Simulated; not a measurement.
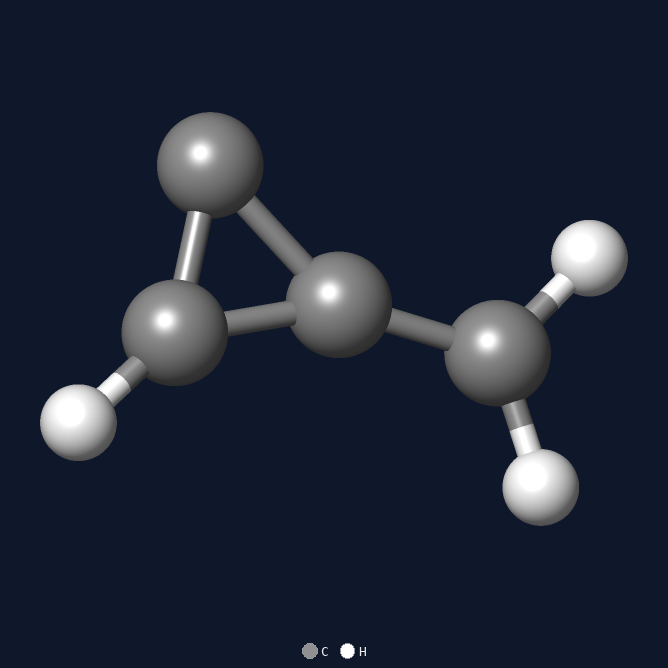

The picture comes from a calculation with the program.

Ball-and-stick drawing of a structure. Every bond is drawn as one stick, whatever its order.

State: charge −1, singlet.

Describe the molecule.

It has 7 atoms: 4 carbon and 3 hydrogen (C₄H₃⁻). The point group is Cs. All atoms lie on one plane. Coordination, clear cases only: 1 C trigonal planar.

Cost: the run behind this (7 atoms in its input) needed 12 s of wall time on 2 threads of Arm Neoverse V1. The host was shared, and the program was a development build.
